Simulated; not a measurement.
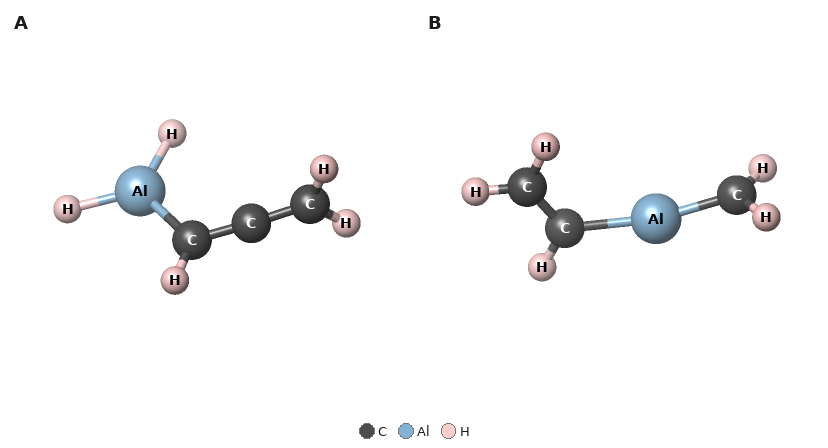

2 stationary structures of one formula. Geometries: PBE0-D4/def2-TZVP. Electronic energies: PBE0-D4/def2-TZVPP, without zero-point energy. No frequency run is at hand to confirm each as a minimum. Each is one conformer, not always the lowest.

Which is lowest in energy, and by how much?

Answer. A is lowest; B lies 0.947 eV above it.

Give E(B) − E(A) in eV at these levels too: PBE0-D4/def2-TZVP; PBE-D4/def2-TZVPP; r2SCAN-D4/def2-TZVPP; ωB97M-V/def2-TZVPP; PBE0-D4/def2-TZVPP; B3LYP-D4/def2-TZVPP; RHF-CCSD(T) (frozen core)/def2-TZVPP.

```json
{"level": "PBE0-D4/def2-TZVP", "E(B) − E(A) (eV)": "+0.963"}
{"level": "PBE-D4/def2-TZVPP", "E(B) − E(A) (eV)": "+0.892"}
{"level": "r2SCAN-D4/def2-TZVPP", "E(B) − E(A) (eV)": "+1.001"}
{"level": "ωB97M-V/def2-TZVPP", "E(B) − E(A) (eV)": "+0.982"}
{"level": "PBE0-D4/def2-TZVPP", "E(B) − E(A) (eV)": "+0.947"}
{"level": "B3LYP-D4/def2-TZVPP", "E(B) − E(A) (eV)": "+1.009"}
{"level": "RHF-CCSD(T) (frozen core)/def2-TZVPP", "E(B) − E(A) (eV)": "+0.891"}
```

Timing: 14 timed runs behind this (inputs of 9 atoms) needed 2.4 to 68 s of wall time each (median 5.2 s), on 2 threads of Arm Neoverse V1. The hosts were shared with other jobs. The program was a development build.
